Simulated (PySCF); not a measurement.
# Spin–spin coupling calculation of C$_{4}$H$_{9}$BSi

System: C$_{4}$H$_{9}$BSi, SMILES C#C[SiH2]B(C)C.
Method: LDA/IGLO-II indirect spin-spin coupling, non-relativistic, gas phase (PySCF 2.14.0).

The geometry comes from this level: GFN2-xTB. Figures and captions count atoms from 1; the log counts them from 0 in places.

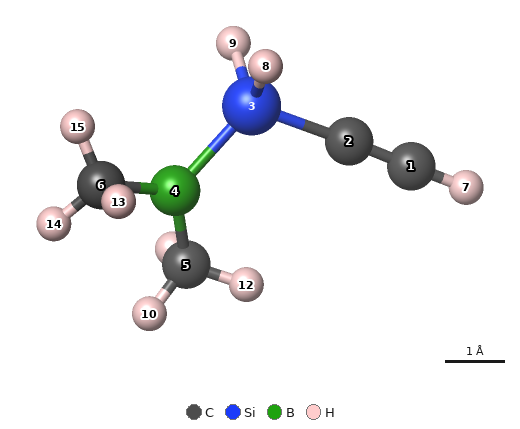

Fig. 1: The structure (ball-and-stick view, seen at a tilt; atoms are numbered from 1 in the order of the input).

Input file:
```
{"job": {"kind": "j", "xc": "LDA", "basis": "IGLO-II"}, "charge": 0, "multiplicity": 1}
C      3.278516    -0.956662     0.132927
C      2.403261    -0.146140    -0.017887
Si     1.009818     1.061685    -0.250811
B     -0.735818     0.150925    -0.308757
C     -0.835830    -1.353361    -0.762212
C     -2.050153     0.921142     0.092635
H      4.054312    -1.655434     0.268901
H      1.190112     2.039335     0.843425
H      1.351898     1.788798    -1.493264
H     -1.784450    -1.836419    -0.531502
H     -0.718233    -1.393125    -1.847939
H     -0.031195    -1.970926    -0.363239
H     -2.113949     0.924120     1.183657
H     -2.970312     0.464502    -0.269869
H     -2.052390     1.969548    -0.203631
```

The first line tells a small driver script what to run in PySCF; the rest is the geometry in Å.

Run on 1 CPU thread, shared host.

Launched with:
```bash
OMP_NUM_THREADS=1 python <driver script> task.json out
```

Log:
```
coarse grid: 12640 points
cycle   1  E = -469.0530962943  dE =  2.259e-01  |g| = 7.879e-01  |ddm| = 3.069e+00
cycle   2  E = -468.8370026018  dE =  2.161e-01  |g| = 1.157e+00  |ddm| = 1.509e+00
cycle   3  E = -469.1898545488  dE = -3.529e-01  |g| = 2.446e-01  |ddm| = 1.071e+00
cycle   4  E = -469.1962532318  dE = -6.399e-03  |g| = 1.865e-01  |ddm| = 2.300e-01
cycle   5  E = -469.2050255009  dE = -8.772e-03  |g| = 2.431e-02  |ddm| = 1.254e-01
cycle   6  E = -469.2052144580  dE = -1.890e-04  |g| = 6.425e-03  |ddm| = 3.418e-02
cycle   7  E = -469.2052247100  dE = -1.025e-05  |g| = 2.073e-03  |ddm| = 7.393e-03
cycle   8  E = -469.2052260108  dE = -1.301e-06  |g| = 3.188e-04  |ddm| = 2.277e-03
final grid: 116320 points
cycle   9  E = -469.2188302209  dE = -4.608e-05  |g| = 6.519e-03  |ddm| = 2.509e-02
cycle  10  E = -469.2188160140  dE =  1.421e-05  |g| = 9.971e-03  |ddm| = 9.895e-03
cycle  11  E = -469.2188399019  dE = -2.389e-05  |g| = 5.974e-04  |ddm| = 6.515e-03
cycle  12  E = -469.2188398642  dE =  3.776e-08  |g| = 7.090e-04  |ddm| = 9.671e-04
cycle  13  E = -469.2188399916  dE = -1.275e-07  |g| = 1.137e-04  |ddm| = 4.280e-04
cycle  14  E = -469.2188399948  dE = -3.161e-09  |g| = 3.992e-05  |ddm| = 1.385e-04
cycle  15  E = -469.2188399953  dE = -4.572e-10  |g| = 7.456e-06  |ddm| = 4.386e-05
```

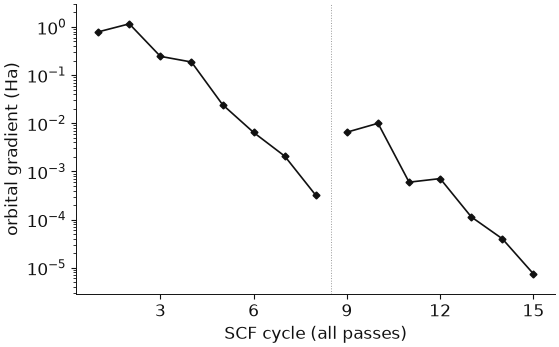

Fig. 2: Convergence of the self-consistent field: orbital gradient against the SCF cycle. The dotted line marks the change from a coarse to the final integration grid. The first 8 cycles use a coarse grid, the final grid takes over at cycle 9, and the field converges after 15 cycles in all.

```
converged SCF energy = -469.2188399953

Indirect spin-spin couplings (Hz)
  i      j    bonds     total        FC       PSO       DSO        SD
  0 C    1 C    1    135.335   130.862     4.401     0.071         -
  0 C    2 Si   2    -13.351   -13.230     0.031     0.078    -0.230
  0 C    3 B    3      0.597     0.513     0.067    -0.051     0.069
  0 C    5 C    4      0.709     0.699     0.056    -0.045         -
  0 C    6 H    1    191.812   192.339    -0.978     0.451         -
  0 C    7 H    3      1.262     1.169     0.396    -0.302         -
  0 C    8 H    3      0.752     0.660     0.396    -0.303         -
  0 C   13 H    5      0.154     0.164     0.179    -0.188         -
  1 C    2 Si   1    -52.923   -54.254     2.166    -0.095    -0.740
  1 C    3 B    2      2.420     2.483    -0.025     0.014    -0.052
  1 C    4 C    3      0.246     0.269    -0.051     0.029         -
  1 C    5 C    3      3.630     3.624     0.042    -0.036         -
  1 C    6 H    2     37.972    33.988     5.198    -1.214         -
  1 C    7 H    2      3.751     3.775     0.044    -0.068         -
  1 C    8 H    2      0.189     0.213     0.048    -0.072         -
  1 C    9 H    4     -0.179    -0.186     0.171    -0.164         -
  1 C   10 H    4      0.336     0.307    -0.006     0.035         -
  1 C   13 H    4      0.943     0.958     0.178    -0.192         -
  1 C   14 H    4      0.672     0.695     0.161    -0.184         -
  2 Si   3 B    1    -67.259   -67.030     0.881    -0.110    -1.001
  2 Si   4 C    2     -9.446    -9.547     0.050    -0.001     0.053
  2 Si   5 C    2    -13.709   -13.736    -0.020    -0.002     0.048
  2 Si   6 H    3     -2.403    -2.424    -0.200     0.293    -0.071
  2 Si   7 H    1   -144.607  -144.602     0.455    -0.228    -0.232
  2 Si   8 H    1   -138.819  -138.801     0.435    -0.229    -0.224
  2 Si   9 H    3    -10.935   -10.884    -0.219     0.218    -0.049
  2 Si  10 H    3      1.562     1.481     0.002     0.031     0.048
  2 Si  11 H    3     -2.519    -2.564     0.024    -0.027     0.047
  2 Si  12 H    3      1.992     1.952    -0.026     0.042     0.024
  2 Si  13 H    3    -11.406   -11.349    -0.220     0.211    -0.048
  2 Si  14 H    3     -4.085    -4.084     0.022    -0.043     0.019
  3 B    4 C    1     31.599    34.308    -3.036     0.202     0.125
  3 B    5 C    1     30.074    32.686    -2.948     0.198     0.138
  3 B    6 H    4     -0.553    -0.481     0.172    -0.242    -0.002
  3 B    7 H    2      3.868     4.036     0.072    -0.274     0.034
  3 B    8 H    2      3.983     4.034     0.126    -0.233     0.056
  3 B    9 H    2     -2.601    -1.890    -0.465    -0.263     0.017
  3 B   10 H    2     -2.452    -2.592    -0.024    -0.107     0.271
  3 B   11 H    2     -3.234    -2.754    -0.374    -0.179     0.072
  3 B   12 H    2     -2.669    -2.873     0.021    -0.106     0.290
  3 B   13 H    2     -2.761    -2.083    -0.433    -0.265     0.020
  3 B   14 H    2     -2.732    -2.170    -0.391    -0.222     0.052
  4 C    5 C    2      1.839     2.226    -0.385    -0.001         -
  4 C    7 H    3      3.452     3.531     0.222    -0.301         -
  4 C    8 H    3     -0.321    -0.281     0.120    -0.160         -
  4 C    9 H    1     93.325    91.305     1.423     0.597         -
  4 C   10 H    1     82.417    79.944     1.847     0.625         -
  4 C   11 H    1     88.923    86.840     1.464     0.619         -
  4 C   12 H    3     -0.936    -0.843     0.071    -0.164         -
  4 C   13 H    3      5.599     5.730    -0.181     0.049         -
  4 C   14 H    3      5.583     5.691     0.206    -0.314         -
  5 C    7 H    3     -0.325    -0.313     0.002    -0.014         -
  5 C    8 H    3     -0.835    -0.790     0.096    -0.140         -
  5 C    9 H    3      6.116     6.242    -0.177     0.050         -
  5 C   10 H    3     -0.658    -0.566     0.094    -0.186         -
  5 C   11 H    3      4.871     4.970     0.199    -0.297         -
  5 C   12 H    1     82.617    80.174     1.836     0.607         -
  5 C   13 H    1     93.544    91.556     1.407     0.582         -
  5 C   14 H    1     87.805    85.636     1.582     0.588         -
  6 H    7 H    4     -1.226    -1.053     0.976    -1.149         -
  6 H    8 H    4     -1.480    -1.306     0.981    -1.155         -
  7 H    8 H    2     -6.302    -5.862     1.183    -1.623         -
  7 H    9 H    4      2.855     3.040     0.973    -1.158         -
  7 H   10 H    4      0.618     0.899     1.119    -1.400         -
  7 H   11 H    4     -0.706    -0.466     0.764    -1.004         -
  7 H   12 H    4      1.009     0.960    -0.289     0.338         -
  7 H   13 H    4     -0.571    -0.467     1.003    -1.107         -
  7 H   14 H    4      0.666     0.631    -0.294     0.329         -
  8 H    9 H    4     -1.380    -1.222     1.019    -1.176         -
  8 H   10 H    4      2.102     2.132    -0.060     0.031         -
  8 H   11 H    4      2.256     2.448     0.682    -0.874         -
  8 H   12 H    4      2.890     3.089     0.926    -1.125         -
  8 H   13 H    4      1.526     1.648     0.784    -0.905         -
  8 H   14 H    4     -0.565    -0.542    -0.140     0.118         -
  9 H   10 H    2    -10.390   -10.489     2.566    -2.467         -
  9 H   11 H    2     -4.886    -4.953     2.646    -2.579         -
  9 H   12 H    4     -0.419    -0.367     0.202    -0.254         -
  9 H   14 H    4      0.461     0.559     1.197    -1.295         -
 10 H   11 H    2    -12.156   -12.286     2.380    -2.251         -
 10 H   12 H    4      3.982     4.111     1.367    -1.496         -
 10 H   13 H    4     -0.341    -0.285     0.270    -0.326         -
 10 H   14 H    4      3.496     3.610     0.810    -0.924         -
 11 H   12 H    4      3.649     3.750     0.700    -0.802         -
 11 H   13 H    4      0.733     0.827     1.159    -1.253         -
 11 H   14 H    4     -1.665    -1.522     1.367    -1.511         -
 12 H   13 H    2    -10.644   -10.731     2.571    -2.485         -
 12 H   14 H    2    -11.814   -11.931     2.506    -2.389         -
 13 H   14 H    2     -4.929    -4.990     2.708    -2.648         -
```

Results in brief:

- outcome: converged
- total energy: −469.218840 hartree
- HOMO: −6.55 eV
- LUMO: −2.82 eV
- dipole moment: 1.51 D
- wall time: 22 s
- peak memory: 0.66 GiB

Remarks:

Settings chosen away from the usual ones: LDA/IGLO-II.

Hardware used: one thread of Intel Xeon at 2.7 GHz. The machine was shared with other jobs.
